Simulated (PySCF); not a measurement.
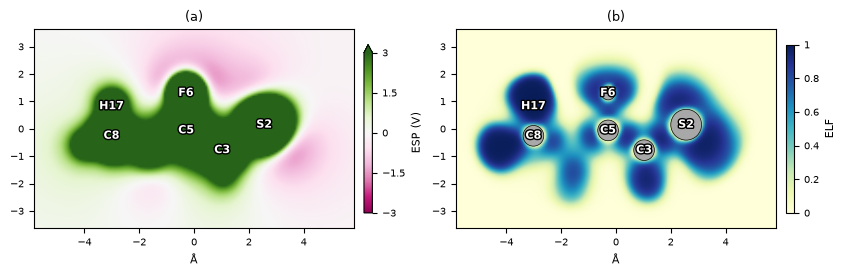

C$_{5}$H$_{9}$FS$_{2}$ (SMILES CS[C@H]1C[C@]1(F)SC). (a) electrostatic potential; (b) ELF on the plane of atoms C3, C5 and F6. Grey discs cover the atomic cores in the ELF map.

Geometry: GFN2-xTB.

These are results of WP04/pcSseg-1, SCF density, in a chloroform solvent model, non-relativistic in PySCF 2.14.0, not measurements.

```xyz
17

C    -2.9918    0.5573    0.1587
S    -2.3163   -1.1011   -0.1440
C    -0.7326   -0.8907    0.6734
C     0.4911   -1.5156    0.0601
C     0.3262   -0.0309    0.0517
F     0.0657    0.5612   -1.1492
S     1.3216    1.0110    1.1180
C     2.8856    0.9197    0.1955
H    -3.9984    0.5623   -0.2454
H    -2.3791    1.2929   -0.3533
H    -3.0142    0.7476    1.2279
H    -0.8089   -0.8633    1.7531
H     0.3603   -2.0216   -0.8852
H     1.2311   -1.9536    0.7122
H     3.5914    1.5547    0.7198
H     3.2380   -0.1075    0.1816
H     2.7233    1.2897   -0.8123
```

### What does the map show?

- Atoms in the plane: S, C, F and H.
- C–F (1.36 Å): the ELF peaks at about 0.85 between the atoms: a polar covalent bond.
- C–C (1.50 Å): the ELF peaks at about 0.90 between the atoms (a covalent bond).
- C–S (1.79 Å): the ELF peaks at about 0.95 between the atoms (a shared electron pair).
- C–H (1.09 Å): the ELF climbs to about 1 towards the hydrogen, as it does in any bond to H: a covalent bond by its length.
- The ELF also peaks beside S7, S2 and F6, away from the bonds: lone-pair regions.
- Outside the dense part of the molecule the potential is most negative (−1.4 V) near F6.

Cost: the WP04/pcSseg-1 NMR shielding run behind this (17 atoms in its input) took 39 s on one thread of Intel Xeon Platinum 8488C, with a peak memory of 1.1 GiB. The host was shared, so the time is rough.
